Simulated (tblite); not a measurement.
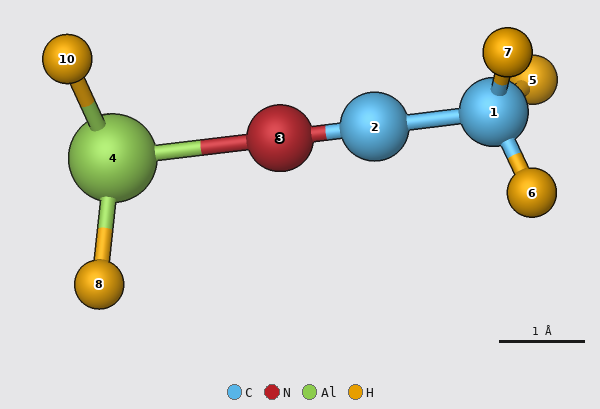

Fig. 1: The structure (ball-and-stick view, seen at a tilt; atoms are numbered from 1 in the order of the input). Sticks mark near contacts. Bond lengths as drawn: Al–H 1.60 Å, Al–N 2.02 Å, C–C 1.44 Å, C–H 1.09 Å and C–N 1.14 Å.

**Polarizability calculation of C2H6AlN**

- system: C2H6AlN
- method: GFN2-xTB, R-SCC (tblite 0.8.0)

The geometry comes from this level: PBE0-D4/def2-TZVP.

**The input (xtb_job.py)**
```python
"""GFN2-xTB finite-field polarizability"""
import json
import numpy as np
from tblite.interface import Calculator
from tblite.library import ffi
from tblite.interface import symbols_to_numbers

symbols = list(map(str, np.loadtxt("molecule.xyz", skiprows=2, usecols=0, dtype=str, ndmin=1)))
numbers = np.array(symbols_to_numbers(symbols))
positions = np.loadtxt("molecule.xyz", skiprows=2, usecols=(1, 2, 3), ndmin=2) / 0.529177210903

def dipole(field):
    calculator = Calculator("GFN2-xTB", numbers, positions, charge=0, uhf=0)
    calculator.set("verbosity", 0)
    calculator.set("accuracy", 0.01)
    calculator.add("electric-field", ffi.new("double[3]", list(field)))
    return calculator.singlepoint()

F = 0.001  # field step, atomic units
wfn = dipole([0.0, 0.0, 0.0])
alpha = np.array([(dipole(F * v).get('dipole') - dipole(-F * v).get('dipole')) / (2 * F) for v in np.eye(3)])
print(f"E = {wfn.get('energy'):.8f} Eh")
print("polarizability tensor (bohr^3)")
for row in alpha:
    print("".join(f"{v:12.4f}" for v in row))
w = np.linalg.eigvalsh((alpha + alpha.T) / 2)
print("principal values", np.round(w, 3), " isotropic %.3f" % w.mean())
out = {k: np.asarray(wfn.get(k)).tolist() for k in ("energy", "gradient", "charges", "dipole", "orbital-energies", "orbital-occupations")}
out.update(symbols=symbols, positions=(positions * 0.529177210903).tolist(), alpha=alpha.tolist())
json.dump(out, open("results.json", "w"))
```

**File molecule.xyz**
```
10

C     -0.999500     1.544300    -1.216600
C     -0.344500     0.533500    -0.424400
N      0.175300    -0.267700     0.204000
Al     1.099600    -1.682300     1.317900
H     -1.498900     2.258500    -0.560000
H     -1.738400     1.077100    -1.869700
H     -0.261100     2.069000    -1.825000
H      0.538100    -2.991100     0.588600
H      0.491000    -1.317100     2.752000
H      2.621300    -1.275300     1.036200
```

Hardware: 1 thread of Intel Xeon @ 2.50GHz (Skylake/Cascade Lake), 189 GiB of memory available, shared host.

Run as:
```bash
python xtb_job.py
```

**Output**
```
E = -11.31636104 Eh
polarizability tensor (bohr^3)
     41.0728    -15.5893     12.2476
    -15.5912     54.8641    -18.8228
     12.2479    -18.8214     45.7062
principal values [30.913 30.925 79.805]  isotropic 47.214
```

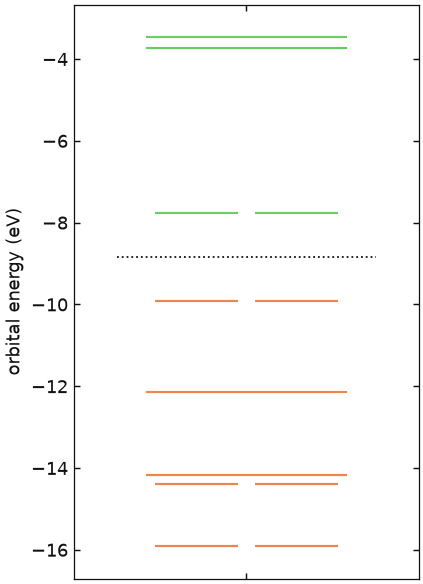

Fig. 2: Orbital energies near the frontier; the dotted line parts filled from empty levels, and levels within 0.02 eV of each other stand side by side. Highest filled −9.92 eV, lowest empty −7.77 eV, 2.15 eV apart.

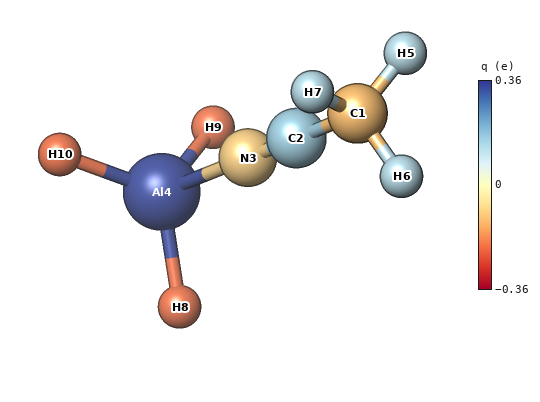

Fig. 3: Mulliken charges, as the colour of each atom (ball-and-stick view, seen at a tilt; atoms are numbered from 1 in the order of the input). By element: C −0.11 to +0.15, N −0.09, Al +0.34 and H −0.21 to +0.12 e.

**Key numbers**

```tsv
quantity	value
outcome	converged
total energy	−11.316361 hartree
basis functions	27
largest force	0.875 eV/Å
HOMO	−9.92 eV
LUMO	−7.77 eV
dipole moment	8.82 D
wall time	0.6 s
peak memory	0.067 GiB
```
